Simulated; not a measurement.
# SiBr5: a trial structure relaxed, part 4 of 4

The task: take a trial cell of SiBr5 to zero force and stress.

DFT PBE, scalar-relativistic, plane waves, PAW. Earlier steps stand in the parts before.

## (5) Changing settings: mp_grid.shift [0.5, 0.5, 0.5]

input.yaml

```yaml
crystal:
  lattice:
    - [5.5119611771, 0.0, 0.0]
    - [-2.7559805886, 4.773498404, 0.0]
    - [0.0, 0.0, 9.191458282]
  atoms:
    - { symbol: Si, position: [0.0, 0.0, 0.5] }
    - { symbol: Br, position: [0.5, 0.0, 0.0] }
    - { symbol: Br, position: [0.0, 0.5, 0.0] }
    - { symbol: Br, position: [0.5, 0.5, 0.0] }
    - { symbol: Br, position: [0.3333333333, 0.6666666667, 0.5] }
    - { symbol: Br, position: [0.6666666667, 0.3333333333, 0.5] }
basis:
  ecutwfc: 420
kpoints:
  mp_grid: { grid: [12, 12, 4], shift: [0.5, 0.5, 0.5] }
hamiltonian:
  xc: pbe
scf:
  occupations: { method: gaussian, width: 0.1 }
output:
  forces: true
  eigenvalues: true
  stress: true
```

Started as:

```bash
dft run input.yaml --threads 1 --pin off --max-ram 2560MiB --backend cpu --events-out ev --progress --plain --runs-dir out
```

The program printed, cut to the lines that bear on the results:

```text
Warning: crystal.symmetry: narrowed to the stabiliser of the k-point mesh — unitary ops 24 → 8; excluded 16 operations that carry a point of the 12×12×4 mesh (shift [0.5, 0.5, 0.5]) off the mesh (the run samples exactly the mesh kpoints.mp_grid names, as under crystal.symmetry.detect: [...]
Warning: RAYON_NUM_THREADS=1 ignored (pool sized by the plan → 1); use --threads N
[...]
Pseudopotentials: kind: paw
Pseudopotential: Si, paw, valence charge 4, recommended cutoff 420 eV (normal), Si.paw
Pseudopotential: Br, paw, valence charge 7, recommended cutoff 420 eV (normal), Br.paw
[...]
--- Forces (eV/Å), atoms counted from 1 ---
  atom   1  Si     0.00000000    -0.00000000     0.00000000
  atom   2  Br     0.00000000     0.00000000     0.00000000
  atom   3  Br     0.00000000     0.00000000     0.00000000
  atom   4  Br     0.00000000     0.00000000     0.00000000
  atom   5  Br     0.00128812    -0.00074370     0.00000000
  atom   6  Br    -0.00128812     0.00074370     0.00000000
[...]
--- Stress (GPa, compression-positive) ---
       -0.189590       0.207756       0.000000
        0.207756       0.050306       0.000000
        0.000000       0.000000       0.006559
  P = ⅓ Tr σ = -0.0442 GPa (-0.442 kbar)
--- Band table (eV; the first three rows and the last of 84) ---
[... band rows left out ...]
[...]
```

It took 55 s on 1 thread of Intel Xeon at 2.50GHz (Skylake/Cascade Lake), shared host; peak memory 0.69 GiB.

| run | ending | energy change | pressure (GPa) | gap (eV) | force (eV/Å) | cycles | time |
| --- | --- | --- | --- | --- | --- | --- | --- |
| step 4 | converged | 0 | 0.0 | 0.00 | 0.00 | - | 7.1 min |
| variant | converged | -2.6 meV/atom | 0.0 | 0.00 | 0.00 | 8 | 55 s |

Changing the k-point mesh moves the energy by -2.6 meV/atom. Sampling errors of the energy have no fixed sign.

## (6) Relaxation repeated from the relaxed cell

input.yaml

```yaml
crystal:
  lattice:
    - [5.5119611771, 0.0, 0.0]
    - [-2.7559805886, 4.773498404, 0.0]
    - [0.0, 0.0, 9.191458282]
  atoms:
    - { symbol: Si, position: [0.0, 0.0, 0.5] }
    - { symbol: Br, position: [0.5, 0.0, 0.0] }
    - { symbol: Br, position: [0.0, 0.5, 0.0] }
    - { symbol: Br, position: [0.5, 0.5, 0.0] }
    - { symbol: Br, position: [0.3333333333, 0.6666666667, 0.5] }
    - { symbol: Br, position: [0.6666666667, 0.3333333333, 0.5] }
basis:
  ecutwfc: 420
kpoints:
  mp_grid: { grid: [12, 12, 4] }
hamiltonian:
  xc: pbe
scf:
  occupations: { method: gaussian, width: 0.1 }
output:
  forces: true
  stress: true
  eigenvalues: true
  write_density: true
  write_potential: true
  elf: true
  volumetric_format: npy
relax:
  adjacent_minimum: "off"
  f_tol: 0.01
  max_steps: 80
  cell: { stress_tol: 0.05 }
```

Started as:

```bash
dft run input.yaml --threads 1 --pin off --max-ram 2560MiB --backend cpu --events-out ev --progress --plain --runs-dir out
```

The program printed, cut to the lines that bear on the results:

```text
Warning: RAYON_NUM_THREADS=1 ignored (pool sized by the plan → 1); use --threads N
[...]
Pseudopotentials: kind: paw
Pseudopotential: Si, paw, valence charge 4, recommended cutoff 420 eV (normal), Si.paw
Pseudopotential: Br, paw, valence charge 7, recommended cutoff 420 eV (normal), Br.paw
Functional definition: PBE
[...]
Crystal: 6 atoms, lattice volume = 241.840 Å³
[...]
    - [5.511961177075649, 2.8867529387450376e-11, 0.0]
    - [-2.7559805885628244, 4.773498404006655, 0.0]
    - [0.0, 0.0, 9.191458282]
  atoms:
    - { symbol: Si, position: [0.0, 0.0, 0.49999999999999994] }
    - { symbol: Br, position: [0.5, 0.0, 0.0] }
    - { symbol: Br, position: [-5.551115123125783e-17, 0.49999999999999994, 0.0] }
    - { symbol: Br, position: [0.5, 0.49999999999999994, 0.0] }
    - { symbol: Br, position: [0.33333333333333326, 0.6666666666666666, 0.49999999999999994] }
    - { symbol: Br, position: [0.6666666666666667, 0.33333333333333326, 0.49999999999999994] }
```

It took 1.8 min on 1 thread of Intel Xeon at 2.50GHz (Skylake/Cascade Lake), shared host; peak memory 0.63 GiB.

Relaxation path:

```csv
step,energy from step 1 (eV/cell),largest force component (eV/Å),pressure (GPa),volume (Å³)
1,0.0000,0.0000,0.00,241.84
2,0.0000,0.0000,0.00,241.84
```

Step 1 is the start. Step 2 repeats the geometry before it on a plane-wave basis chosen anew for that cell, so its energy need not be comparable with the rows above.

|  | before | after | change |
| --- | --- | --- | --- |
| a (Å) | 5.512 | 5.512 | 0.0 % |
| b (Å) | 5.512 | 5.512 | 0.0 % |
| c (Å) | 9.191 | 9.191 | 0.0 % |
| volume (Å³/atom) | 40.31 | 40.31 | 0.0 % |
| shortest distance (Å) | 2.756 | 2.756 | 0.0 % |
| space group (0.01 Å) | P6/mmm | P6/mmm | same |

The run keeps the 24 symmetry operations of the start, so it could not have lowered the symmetry.

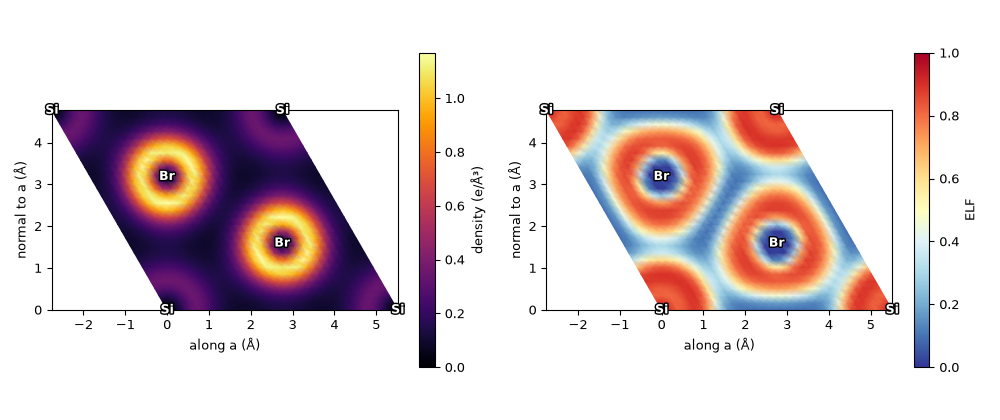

Density (left) and ELF (right) in a lattice plane of the grid's cell (edges 5.51 and 5.51 Å, at 0.500 of the third edge), which holds Si and Br. Only atoms in the plane are labelled. Both are smooth fields of the valence electrons: close to the nuclei they are not physical.

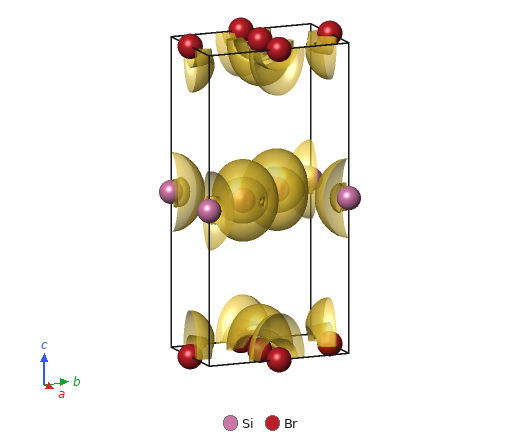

Surface of ELF = 0.84, drawn in one cell.

Outside the cores ELF peaks at 0.94 beside Br, off the lines to its neighbours, 0.8 Å from Br; 0.90 in the shell around Si, 0.9 Å from Si.

## (7) What came out

What follows sums up all 4 parts. Changes of volume or cell count from the first structure of part 1.

| quantity | value |
| --- | --- |
| symmetry at the end (tolerance 0.05 Å) | space group P6/mmm (No. 191) |
| conventional cell | a = 5.512 Å, b = 5.512 Å, c = 9.191 Å, α = 90.00°, β = 90.00°, γ = 120.00° |
| volume | 40.31 Å³/atom |
| energy over the elements | +0.39 eV/atom |
| gap on the mesh | none (metal) |

What this shows: The space group P6/mmm (No. 191) is kept, and the volume per atom grows by 16.9 % from the first guess. With a positive formation energy it can't be a ground state. No finished test with a distortion of lower symmetry is shown, so the end may be a saddle point. Spin polarisation is off in the runs that give these values; a magnetic solution could lie lower. Layers here are held mostly by dispersion, which this level lacks, so their spacing and the stiffness across them are unreliable there.
